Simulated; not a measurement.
## Run report: C2H5ClOSi, molecular dynamics (part 1 of 6)

C2H5ClOSi, SMILES O[SiH]1CC1Cl, computed with RKS BLYP/STO-3G.

It belongs to a series of runs on one base structure; here: dynamics from the start. Figures and captions count atoms from 1; the log counts them from 0 in places.

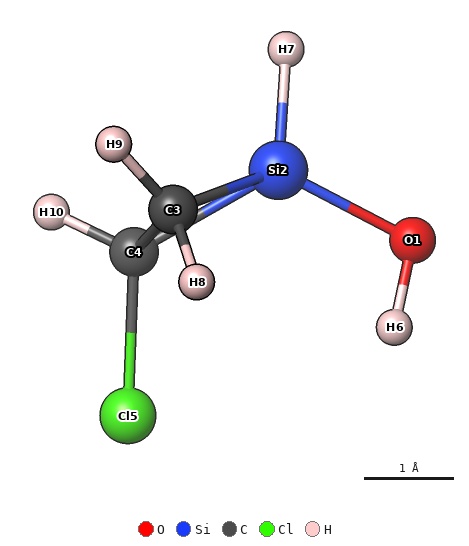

*The input geometry (ball-and-stick view, seen at a tilt; atoms are numbered from 1 in the order of the input).*

Bond lengths as drawn: C–C 1.60 Å, C–Cl 1.87 Å, C–H 1.10 to 1.11 Å, C–Si 1.87 Å, H–O 1.04 Å, H–Si 1.45 Å and O–Si 1.72 Å.

### Key numbers

- outcome: finished
- mean temperature over the second half: 470 K
- trajectory: 400 steps, 200 fs
- ensemble: nve
- temperature in the input: 1000.0 K
- time step: 0.5 fs
- potential energy (last step): −24314.8721 eV
- mean-field energy (last step): −24314.8721 eV
- largest force (length of the vector) (last step): 3.109 eV/Å
- hardware: 1 thread of Arm Neoverse V2, 24 GiB of memory available, shared host
- wall time: 8.1 min
- peak memory: 0.082 GiB

### Notes

So short a trajectory is not equilibrated.

### Input file
```yaml
crystal:
  periodic: [false, false, false]
  atoms:
    - { symbol: O, position_ang: [-2.145282, 0.081532, -0.767935] }
    - { symbol: Si, position_ang: [-0.605011, -0.652255, -0.532282] }
    - { symbol: C, position_ang: [0.428535, -0.367738, 0.998272] }
    - { symbol: C, position_ang: [0.959251, 0.356763, -0.321912] }
    - { symbol: Cl, position_ang: [0.927804, 2.226421, -0.306021] }
    - { symbol: H, position_ang: [-2.029068, 1.017743, -0.329659] }
    - { symbol: H, position_ang: [-0.556659, -1.921614, -1.240988] }
    - { symbol: H, position_ang: [0.049564, 0.315033, 1.778966] }
    - { symbol: H, position_ang: [1.103402, -1.133788, 1.419545] }
    - { symbol: H, position_ang: [1.950663, 0.026803, -0.694986] }
basis:
  gaussian: { orbitals: STO-3G }
hamiltonian:
  xc: blyp
md:
  timestep: 0.5
  n_steps: 400
  ensemble: nve
  temperature: 1000.0
  initial_velocities: maxwell_boltzmann
  seed: 711679
  masses: [{ species: H, mass: 10.0 }]
scf:
  lower_state_search: "off"
```

Launched with:
```bash
dft run input.yaml --threads 1 --pin off --max-ram 2048MiB --backend cpu --events-out ev --progress --plain --runs-dir out
```

### The program's output
```
Engine: dft, aarch64-unknown-linux-gnu
Functional definition: BLYP
  parameter beta = 0.0042
  parameter a = 0.04918
  parameter b = 0.132
  parameter c = 0.2533
  parameter d = 0.349
  exchange = b88_x(beta = beta)
  correlation = lyp_c(a = a, b = b, c = c, d = d)
these checks for a lower state are left out or cut short: stability, starts, cluster_reference, orbital_swaps, neighbouring_geometries, increment
530 factors; integrals over basis functions are off by at most 8.3e-6 eV
mean field evaluation 1: about -24313.0338 eV, gradient 2.7e1 eV
mean field evaluation 2: about -24306.1573 eV, gradient 5.8e1 eV
mean field evaluation 4: about -24315.6172 eV, gradient 4.1e0 eV
mean field evaluation 8: about -24315.5792 eV, gradient 5.7e-2 eV
mean field evaluation 16: about -24315.5792 eV, gradient 1.3e-6 eV
mean field -24315.57919168 eV, -893.5810536026 hartree, gradient 1.3e-6 eV, S^2 0.000000; 0 other end points of the search recorded, 0 dependent functions left out
the calculation of the forces begins
reference -24315.57945231 eV, -893.5810631805 hartree; 28, 28 occupied and 10, 10 virtual orbitals, 530 factors
md step     0: t =     0.00 fs  T =  1000.0 K  F+E_penalty+E_count = -24315.57919168 eV  E_kin = 1.034080 eV  conserved = -24314.54511169 eV  (14 SCF iters)
these checks for a lower state are left out or cut short: stability, starts, cluster_reference, orbital_swaps, neighbouring_geometries, increment
530 factors; integrals over basis functions are off by at most 8.8e-6 eV
mean field -24315.57446087 eV, -893.5808797488 hartree, gradient 1.7e-6 eV, S^2 0.000000; 0 other end points of the search recorded, 0 dependent functions left out
the calculation of the forces begins
reference -24315.57472148 eV, -893.5808893260 hartree; 28, 28 occupied and 10, 10 virtual orbitals, 530 factors
md step     1: t =     0.50 fs  T =   995.4 K  F+E_penalty+E_count = -24315.57446087 eV  E_kin = 1.029345 eV  conserved = -24314.54511619 eV  (19 SCF iters)
[... from here on the SCF iterations and repeated set-up lines of each step are left out, up to the last step ...]
md step     2: t =     1.00 fs  T =   981.6 K  F+E_penalty+E_count = -24315.56019356 eV  E_kin = 1.015104 eV  conserved = -24314.54508965 eV  (19 SCF iters)
md step     3: t =     1.50 fs  T =   959.2 K  F+E_penalty+E_count = -24315.53688524 eV  E_kin = 0.991852 eV  conserved = -24314.54503360 eV  (19 SCF iters)
md step     4: t =     2.00 fs  T =   928.9 K  F+E_penalty+E_count = -24315.50549540 eV  E_kin = 0.960544 eV  conserved = -24314.54495158 eV  (19 SCF iters)
md step     5: t =     2.50 fs  T =   892.1 K  F+E_penalty+E_count = -24315.46739146 eV  E_kin = 0.922543 eV  conserved = -24314.54484889 eV  (19 SCF iters)
md step     6: t =     3.00 fs  T =   850.5 K  F+E_penalty+E_count = -24315.42426567 eV  E_kin = 0.879534 eV  conserved = -24314.54473157 eV  (19 SCF iters)
md step     7: t =     3.50 fs  T =   806.0 K  F+E_penalty+E_count = -24315.37803279 eV  E_kin = 0.833426 eV  conserved = -24314.54460698 eV  (19 SCF iters)
md step     8: t =     4.00 fs  T =   760.3 K  F+E_penalty+E_count = -24315.33071271 eV  E_kin = 0.786229 eV  conserved = -24314.54448341 eV  (19 SCF iters)
md step     9: t =     4.50 fs  T =   715.6 K  F+E_penalty+E_count = -24315.28430510 eV  E_kin = 0.739937 eV  conserved = -24314.54436807 eV  (19 SCF iters)
md step    10: t =     5.00 fs  T =   673.4 K  F+E_penalty+E_count = -24315.24066939 eV  E_kin = 0.696401 eV  conserved = -24314.54426851 eV  (13 SCF iters)
md step    11: t =     5.50 fs  T =   635.6 K  F+E_penalty+E_count = -24315.20141096 eV  E_kin = 0.657221 eV  conserved = -24314.54419014 eV  (13 SCF iters)
md step    12: t =     6.00 fs  T =   603.1 K  F+E_penalty+E_count = -24315.16778877 eV  E_kin = 0.623651 eV  conserved = -24314.54413758 eV  (13 SCF iters)
md step    13: t =     6.50 fs  T =   576.9 K  F+E_penalty+E_count = -24315.14064443 eV  E_kin = 0.596531 eV  conserved = -24314.54411359 eV  (13 SCF iters)
md step    14: t =     7.00 fs  T =   557.3 K  F+E_penalty+E_count = -24315.12036068 eV  E_kin = 0.576242 eV  conserved = -24314.54411865 eV  (13 SCF iters)
md step    15: t =     7.50 fs  T =   544.2 K  F+E_penalty+E_count = -24315.10685185 eV  E_kin = 0.562700 eV  conserved = -24314.54415187 eV  (13 SCF iters)
md step    16: t =     8.00 fs  T =   537.1 K  F+E_penalty+E_count = -24315.09958391 eV  E_kin = 0.555374 eV  conserved = -24314.54421025 eV  (13 SCF iters)
md step    17: t =     8.50 fs  T =   535.1 K  F+E_penalty+E_count = -24315.09762424 eV  E_kin = 0.553336 eV  conserved = -24314.54428860 eV  (13 SCF iters)
md step    18: t =     9.00 fs  T =   537.0 K  F+E_penalty+E_count = -24315.09971885 eV  E_kin = 0.555337 eV  conserved = -24314.54438148 eV  (13 SCF iters)
md step    19: t =     9.50 fs  T =   541.5 K  F+E_penalty+E_count = -24315.10438682 eV  E_kin = 0.559905 eV  conserved = -24314.54448164 eV  (13 SCF iters)
md step    20: t =    10.00 fs  T =   546.8 K  F+E_penalty+E_count = -24315.11003237 eV  E_kin = 0.565451 eV  conserved = -24314.54458163 eV  (19 SCF iters)
md step    21: t =    10.50 fs  T =   551.6 K  F+E_penalty+E_count = -24315.11506409 eV  E_kin = 0.570390 eV  conserved = -24314.54467411 eV  (19 SCF iters)
md step    22: t =    11.00 fs  T =   554.4 K  F+E_penalty+E_count = -24315.11801514 eV  E_kin = 0.573263 eV  conserved = -24314.54475193 eV  (19 SCF iters)
md step    23: t =    11.50 fs  T =   554.0 K  F+E_penalty+E_count = -24315.11765731 eV  E_kin = 0.572849 eV  conserved = -24314.54480817 eV  (19 SCF iters)
md step    24: t =    12.00 fs  T =   549.5 K  F+E_penalty+E_count = -24315.11310363 eV  E_kin = 0.568265 eV  conserved = -24314.54483866 eV  (19 SCF iters)
md step    25: t =    12.50 fs  T =   540.6 K  F+E_penalty+E_count = -24315.10388405 eV  E_kin = 0.559044 eV  conserved = -24314.54483991 eV  (19 SCF iters)
md step    26: t =    13.00 fs  T =   527.2 K  F+E_penalty+E_count = -24315.08999453 eV  E_kin = 0.545184 eV  conserved = -24314.54481101 eV  (19 SCF iters)
md step    27: t =    13.50 fs  T =   509.8 K  F+E_penalty+E_count = -24315.07190688 eV  E_kin = 0.527153 eV  conserved = -24314.54475412 eV  (19 SCF iters)
md step    28: t =    14.00 fs  T =   489.2 K  F+E_penalty+E_count = -24315.05053442 eV  E_kin = 0.505860 eV  conserved = -24314.54467399 eV  (19 SCF iters)
md step    29: t =    14.50 fs  T =   466.7 K  F+E_penalty+E_count = -24315.02715353 eV  E_kin = 0.482575 eV  conserved = -24314.54457815 eV  (19 SCF iters)
md step    30: t =    15.00 fs  T =   443.7 K  F+E_penalty+E_count = -24315.00328333 eV  E_kin = 0.458807 eV  conserved = -24314.54447609 eV  (13 SCF iters)
md step    31: t =    15.50 fs  T =   421.8 K  F+E_penalty+E_count = -24314.98053434 eV  E_kin = 0.436156 eV  conserved = -24314.54437883 eV  (14 SCF iters)
md step    32: t =    16.00 fs  T =   402.4 K  F+E_penalty+E_count = -24314.96043955 eV  E_kin = 0.416143 eV  conserved = -24314.54429642 eV  (14 SCF iters)
md step    33: t =    16.50 fs  T =   386.9 K  F+E_penalty+E_count = -24314.94429230 eV  E_kin = 0.400054 eV  conserved = -24314.54423791 eV  (14 SCF iters)
md step    34: t =    17.00 fs  T =   376.0 K  F+E_penalty+E_count = -24314.93300757 eV  E_kin = 0.388798 eV  conserved = -24314.54420912 eV  (14 SCF iters)
md step    35: t =    17.50 fs  T =   370.2 K  F+E_penalty+E_count = -24314.92702974 eV  E_kin = 0.382817 eV  conserved = -24314.54421239 eV  (14 SCF iters)
md step    36: t =    18.00 fs  T =   369.5 K  F+E_penalty+E_count = -24314.92629700 eV  E_kin = 0.382051 eV  conserved = -24314.54424624 eV  (14 SCF iters)
md step    37: t =    18.50 fs  T =   373.2 K  F+E_penalty+E_count = -24314.93026639 eV  E_kin = 0.385961 eV  conserved = -24314.54430509 eV  (14 SCF iters)
md step    38: t =    19.00 fs  T =   380.6 K  F+E_penalty+E_count = -24314.93799579 eV  E_kin = 0.393615 eV  conserved = -24314.54438100 eV  (14 SCF iters)
md step    39: t =    19.50 fs  T =   390.5 K  F+E_penalty+E_count = -24314.94826641 eV  E_kin = 0.403801 eV  conserved = -24314.54446525 eV  (14 SCF iters)
md step    40: t =    20.00 fs  T =   401.5 K  F+E_penalty+E_count = -24314.95972616 eV  E_kin = 0.415178 eV  conserved = -24314.54454825 eV  (14 SCF iters)
md step    41: t =    20.50 fs  T =   412.4 K  F+E_penalty+E_count = -24314.97103801 eV  E_kin = 0.426416 eV  conserved = -24314.54462221 eV  (13 SCF iters)
md step    42: t =    21.00 fs  T =   421.9 K  F+E_penalty+E_count = -24314.98100947 eV  E_kin = 0.436330 eV  conserved = -24314.54467974 eV  (13 SCF iters)
md step    43: t =    21.50 fs  T =   429.3 K  F+E_penalty+E_count = -24314.98869854 eV  E_kin = 0.443982 eV  conserved = -24314.54471700 eV  (13 SCF iters)
md step    44: t =    22.00 fs  T =   434.0 K  F+E_penalty+E_count = -24314.99347995 eV  E_kin = 0.448748 eV  conserved = -24314.54473187 eV  (13 SCF iters)
md step    45: t =    22.50 fs  T =   435.5 K  F+E_penalty+E_count = -24314.99507841 eV  E_kin = 0.450352 eV  conserved = -24314.54472600 eV  (13 SCF iters)
md step    46: t =    23.00 fs  T =   434.1 K  F+E_penalty+E_count = -24314.99356102 eV  E_kin = 0.448861 eV  conserved = -24314.54470027 eV  (13 SCF iters)
md step    47: t =    23.50 fs  T =   430.0 K  F+E_penalty+E_count = -24314.98930916 eV  E_kin = 0.444651 eV  conserved = -24314.54465855 eV  (13 SCF iters)
md step    48: t =    24.00 fs  T =   423.9 K  F+E_penalty+E_count = -24314.98296195 eV  E_kin = 0.438357 eV  conserved = -24314.54460535 eV  (13 SCF iters)
md step    49: t =    24.50 fs  T =   416.6 K  F+E_penalty+E_count = -24314.97534681 eV  E_kin = 0.430801 eV  conserved = -24314.54454563 eV  (13 SCF iters)
md step    50: t =    25.00 fs  T =   409.0 K  F+E_penalty+E_count = -24314.96740131 eV  E_kin = 0.422917 eV  conserved = -24314.54448416 eV  (13 SCF iters)
md step    51: t =    25.50 fs  T =   402.0 K  F+E_penalty+E_count = -24314.96009396 eV  E_kin = 0.415668 eV  conserved = -24314.54442613 eV  (14 SCF iters)
md step    52: t =    26.00 fs  T =   396.5 K  F+E_penalty+E_count = -24314.95434575 eV  E_kin = 0.409970 eV  conserved = -24314.54437533 eV  (14 SCF iters)
md step    53: t =    26.50 fs  T =   393.2 K  F+E_penalty+E_count = -24314.95096264 eV  E_kin = 0.406627 eV  conserved = -24314.54433592 eV  (14 SCF iters)
md step    54: t =    27.00 fs  T =   392.9 K  F+E_penalty+E_count = -24314.95057512 eV  E_kin = 0.406265 eV  conserved = -24314.54431022 eV  (14 SCF iters)
md step    55: t =    27.50 fs  T =   395.8 K  F+E_penalty+E_count = -24314.95359446 eV  E_kin = 0.409295 eV  conserved = -24314.54429953 eV  (14 SCF iters)
md step    56: t =    28.00 fs  T =   402.2 K  F+E_penalty+E_count = -24314.96018502 eV  E_kin = 0.415879 eV  conserved = -24314.54430559 eV  (14 SCF iters)
md step    57: t =    28.50 fs  T =   411.9 K  F+E_penalty+E_count = -24314.97024830 eV  E_kin = 0.425921 eV  conserved = -24314.54432706 eV  (14 SCF iters)
md step    58: t =    29.00 fs  T =   424.6 K  F+E_penalty+E_count = -24314.98343139 eV  E_kin = 0.439068 eV  conserved = -24314.54436362 eV  (14 SCF iters)
md step    59: t =    29.50 fs  T =   439.7 K  F+E_penalty+E_count = -24314.99914441 eV  E_kin = 0.454731 eV  conserved = -24314.54441296 eV  (14 SCF iters)
md step    60: t =    30.00 fs  T =   456.6 K  F+E_penalty+E_count = -24315.01659595 eV  E_kin = 0.472125 eV  conserved = -24314.54447106 eV  (20 SCF iters)
md step    61: t =    30.50 fs  T =   474.1 K  F+E_penalty+E_count = -24315.03484383 eV  E_kin = 0.490308 eV  conserved = -24314.54453534 eV  (20 SCF iters)
md step    62: t =    31.00 fs  T =   491.5 K  F+E_penalty+E_count = -24315.05284916 eV  E_kin = 0.508248 eV  conserved = -24314.54460129 eV  (20 SCF iters)
md step    63: t =    31.50 fs  T =   507.6 K  F+E_penalty+E_count = -24315.06954241 eV  E_kin = 0.524878 eV  conserved = -24314.54466486 eV  (20 SCF iters)
md step    64: t =    32.00 fs  T =   521.4 K  F+E_penalty+E_count = -24315.08388936 eV  E_kin = 0.539167 eV  conserved = -24314.54472192 eV  (20 SCF iters)
md step    65: t =    32.50 fs  T =   532.1 K  F+E_penalty+E_count = -24315.09495686 eV  E_kin = 0.550188 eV  conserved = -24314.54476906 eV  (20 SCF iters)
md step    66: t =    33.00 fs  T =   538.8 K  F+E_penalty+E_count = -24315.10197191 eV  E_kin = 0.557169 eV  conserved = -24314.54480281 eV  (20 SCF iters)
md step    67: t =    33.50 fs  T =   541.1 K  F+E_penalty+E_count = -24315.10437370 eV  E_kin = 0.559552 eV  conserved = -24314.54482125 eV  (20 SCF iters)
md step    68: t =    34.00 fs  T =   538.7 K  F+E_penalty+E_count = -24315.10184993 eV  E_kin = 0.557027 eV  conserved = -24314.54482274 eV  (20 SCF iters)
md step    69: t =    34.50 fs  T =   531.4 K  F+E_penalty+E_count = -24315.09435998 eV  E_kin = 0.549553 eV  conserved = -24314.54480729 eV  (20 SCF iters)
md step    70: t =    35.00 fs  T =   519.7 K  F+E_penalty+E_count = -24315.08213785 eV  E_kin = 0.537362 eV  conserved = -24314.54477543 eV  (20 SCF iters)
md step    71: t =    35.50 fs  T =   503.8 K  F+E_penalty+E_count = -24315.06567931 eV  E_kin = 0.520950 eV  conserved = -24314.54472945 eV  (20 SCF iters)
md step    72: t =    36.00 fs  T =   484.5 K  F+E_penalty+E_count = -24315.04570885 eV  E_kin = 0.501037 eV  conserved = -24314.54467204 eV  (20 SCF iters)
md step    73: t =    36.50 fs  T =   462.8 K  F+E_penalty+E_count = -24315.02313402 eV  E_kin = 0.478527 eV  conserved = -24314.54460720 eV  (20 SCF iters)
md step    74: t =    37.00 fs  T =   439.5 K  F+E_penalty+E_count = -24314.99898580 eV  E_kin = 0.454447 eV  conserved = -24314.54453855 eV  (20 SCF iters)
md step    75: t =    37.50 fs  T =   415.7 K  F+E_penalty+E_count = -24314.97435519 eV  E_kin = 0.429885 eV  conserved = -24314.54447042 eV  (13 SCF iters)
md step    76: t =    38.00 fs  T =   392.5 K  F+E_penalty+E_count = -24314.95032606 eV  E_kin = 0.405919 eV  conserved = -24314.54440676 eV  (13 SCF iters)
md step    77: t =    38.50 fs  T =   370.9 K  F+E_penalty+E_count = -24314.92791237 eV  E_kin = 0.383561 eV  conserved = -24314.54435099 eV  (14 SCF iters)
md step    78: t =    39.00 fs  T =   351.7 K  F+E_penalty+E_count = -24314.90800297 eV  E_kin = 0.363697 eV  conserved = -24314.54430585 eV  (14 SCF iters)
md step    79: t =    39.50 fs  T =   335.6 K  F+E_penalty+E_count = -24314.89131700 eV  E_kin = 0.347044 eV  conserved = -24314.54427329 eV  (14 SCF iters)
md step    80: t =    40.00 fs  T =   323.1 K  F+E_penalty+E_count = -24314.87837223 eV  E_kin = 0.334118 eV  conserved = -24314.54425454 eV  (14 SCF iters)
md step    81: t =    40.50 fs  T =   314.5 K  F+E_penalty+E_count = -24314.86946596 eV  E_kin = 0.325216 eV  conserved = -24314.54424959 eV  (14 SCF iters)
md step    82: t =    41.00 fs  T =   309.9 K  F+E_penalty+E_count = -24314.86467038 eV  E_kin = 0.320413 eV  conserved = -24314.54425754 eV  (14 SCF iters)
md step    83: t =    41.50 fs  T =   309.0 K  F+E_penalty+E_count = -24314.86384189 eV  E_kin = 0.319563 eV  conserved = -24314.54427840 eV  (14 SCF iters)
md step    84: t =    42.00 fs  T =   311.7 K  F+E_penalty+E_count = -24314.86663683 eV  E_kin = 0.322327 eV  conserved = -24314.54430977 eV  (14 SCF iters)
md step    85: t =    42.50 fs  T =   317.4 K  F+E_penalty+E_count = -24314.87254279 eV  E_kin = 0.328194 eV  conserved = -24314.54434926 eV  (14 SCF iters)
md step    86: t =    43.00 fs  T =   325.4 K  F+E_penalty+E_count = -24314.88091514 eV  E_kin = 0.336521 eV  conserved = -24314.54439435 eV  (14 SCF iters)
md step    87: t =    43.50 fs  T =   335.2 K  F+E_penalty+E_count = -24314.89101893 eV  E_kin = 0.346577 eV  conserved = -24314.54444199 eV  (14 SCF iters)
md step    88: t =    44.00 fs  T =   345.8 K  F+E_penalty+E_count = -24314.90207522 eV  E_kin = 0.357585 eV  conserved = -24314.54448980 eV  (14 SCF iters)
md step    89: t =    44.50 fs  T =   356.6 K  F+E_penalty+E_count = -24314.91330590 eV  E_kin = 0.368771 eV  conserved = -24314.54453497 eV  (14 SCF iters)
md step    90: t =    45.00 fs  T =   366.9 K  F+E_penalty+E_count = -24314.92397890 eV  E_kin = 0.379404 eV  conserved = -24314.54457528 eV  (14 SCF iters)
md step    91: t =    45.50 fs  T =   376.0 K  F+E_penalty+E_count = -24314.93344767 eV  E_kin = 0.388840 eV  conserved = -24314.54460783 eV  (14 SCF iters)
md step    92: t =    46.00 fs  T =   383.5 K  F+E_penalty+E_count = -24314.94118889 eV  E_kin = 0.396558 eV  conserved = -24314.54463117 eV  (14 SCF iters)
md step    93: t =    46.50 fs  T =   388.9 K  F+E_penalty+E_count = -24314.94683031 eV  E_kin = 0.402186 eV  conserved = -24314.54464388 eV  (14 SCF iters)
md step    94: t =    47.00 fs  T =   392.2 K  F+E_penalty+E_count = -24314.95017284 eV  E_kin = 0.405528 eV  conserved = -24314.54464514 eV  (14 SCF iters)
md step    95: t =    47.50 fs  T =   393.2 K  F+E_penalty+E_count = -24314.95120327 eV  E_kin = 0.406568 eV  conserved = -24314.54463493 eV  (14 SCF iters)
md step    96: t =    48.00 fs  T =   392.1 K  F+E_penalty+E_count = -24314.95009614 eV  E_kin = 0.405482 eV  conserved = -24314.54461369 eV  (14 SCF iters)
md step    97: t =    48.50 fs  T =   389.4 K  F+E_penalty+E_count = -24314.94720473 eV  E_kin = 0.402622 eV  conserved = -24314.54458269 eV  (14 SCF iters)
```
